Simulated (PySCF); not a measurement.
## CH4 (charge +1): geometry relaxation

- system: CH4, charge +1, multiplicity 2
- method: PBE0-D3(BJ)/def2-SVP geometry optimisation, gas phase (PySCF 2.14.0)

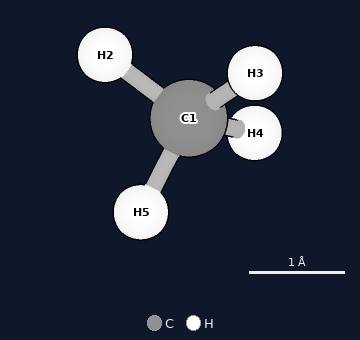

Figure 1. The starting structure (ball-and-stick view, seen at a tilt; atoms are numbered from 1 in the order of the input).

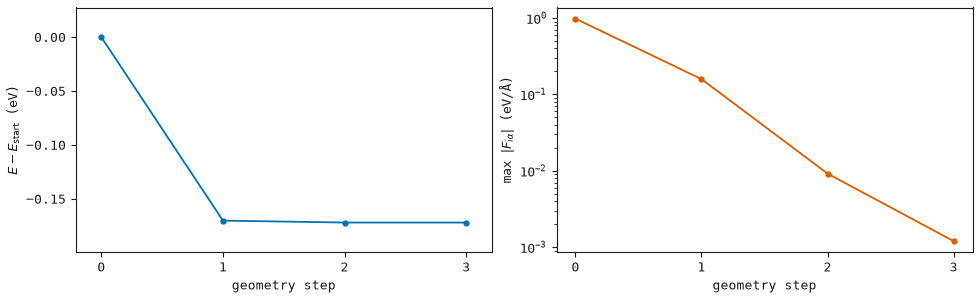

Figure 2. Progress of the relaxation, step by step (steps are counted from 0).

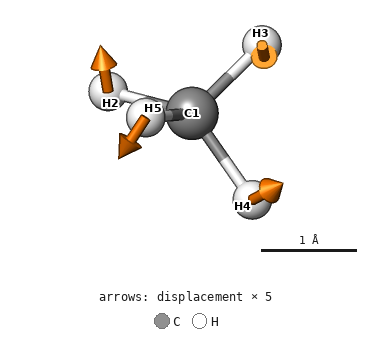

Figure 3. The starting structure with the displacements as orange arrows, magnified 5 times (ball-and-stick view, seen at a tilt). The two geometries are laid on each other by the best rigid fit. The largest moves after the best rigid fit, 0.11 Å, are those of H2, H3, H4 and H5. C stays in place. Among the contacts that change: C1–H2 1.111 → 1.129 Å. Among the angles that change: H2–C1–H4 130.9° → 141.7°, H2–C1–H3 100.2° → 96.3°. The energy falls by 0.172 eV in 3 geometry steps. The largest force component goes from 0.98 to 0.0012 eV/Å. (Atoms are counted from 1 in the order of the input.)

These pictures come from the run below.

**Input**
```
{"job": {"xc": "PBE0", "basis": "def2-SVP", "d3": "d3bj", "grid": 1, "kind": "geom"}, "charge": 1, "multiplicity": 2}
C      1.387681     0.078471     0.142868
H      1.411520    -1.029680     0.062199
H      2.427370     0.320018    -0.166420
H      1.293688     0.740958     1.030383
H      0.415166     0.286218    -0.352820
```

The first line tells a small driver script what to run in PySCF; the rest is the geometry in Å.

Launch command:
```bash
OMP_NUM_THREADS=1 python <driver script> task.json out
```

**Log**
```
step   0  E = -39.96297449  max force = 0.019136
step   1  E = -39.96922555  max force = 0.003088
step   2  E = -39.96929198  max force = 0.000178
step   3  E = -39.96929213  max force = 0.000024
optimisation converged
```

**Trajectory as extended XYZ (Å, eV, eV/Å), 4 frames, from step=0 to step=3**
```
5
Properties=species:S:1:pos:R:3:forces:R:3 step=0 energy=-1087.44792
C     1.3877    0.0785    0.1429    0.0165  -0.0136  -0.0021
H     1.4115   -1.0297    0.0622    0.0832  -0.6021  -0.7685
H     2.4274    0.3200   -0.1664    0.8724  -0.1724   0.4201
H     1.2937    0.7410    1.0304   -0.0290   0.9840   0.1011
H     0.4152    0.2862   -0.3528   -0.9432  -0.1960   0.2494
5
Properties=species:S:1:pos:R:3:forces:R:3 step=1 energy=-1087.61802
C     1.3879    0.0783    0.1428   -0.0017   0.0046   0.0022
H     1.4222   -1.0393   -0.0461   -0.0046   0.1576   0.0362
H     2.4817    0.2771   -0.0814   -0.1588  -0.0254   0.0237
H     1.2963    0.8386    0.9799    0.0116  -0.1178  -0.1154
H     0.3474    0.2413   -0.2789    0.1535  -0.0191   0.0533
5
Properties=species:S:1:pos:R:3:forces:R:3 step=2 energy=-1087.61983
C     1.3879    0.0786    0.1429   -0.0001   0.0019   0.0007
H     1.4221   -1.0341   -0.0442   -0.0001   0.0081   0.0028
H     2.4766    0.2762   -0.0807   -0.0092  -0.0012   0.0005
H     1.2961    0.8351    0.9762    0.0003  -0.0075  -0.0058
H     0.3526    0.2406   -0.2781    0.0091  -0.0012   0.0018
5
Properties=species:S:1:pos:R:3:forces:R:3 step=3 energy=-1087.61984
C     1.3879    0.0787    0.1430    0.0002   0.0012   0.0007
H     1.4223   -1.0338   -0.0435    0.0003  -0.0003  -0.0002
H     2.4764    0.2761   -0.0805    0.0000  -0.0002   0.0001
H     1.2956    0.8351    0.9759   -0.0003  -0.0002  -0.0001
H     0.3532    0.2402   -0.2787   -0.0003  -0.0005  -0.0006
```

**Key numbers**

| quantity | value |
| --- | --- |
| outcome | converged |
| total energy | −39.969292 hartree |
| ⟨S²⟩ | 0.752 |
| point group | D2d |
| hardware | 1 CPU thread, shared host |
| wall time | 1.3 s |
| peak memory | 0.36 GiB |
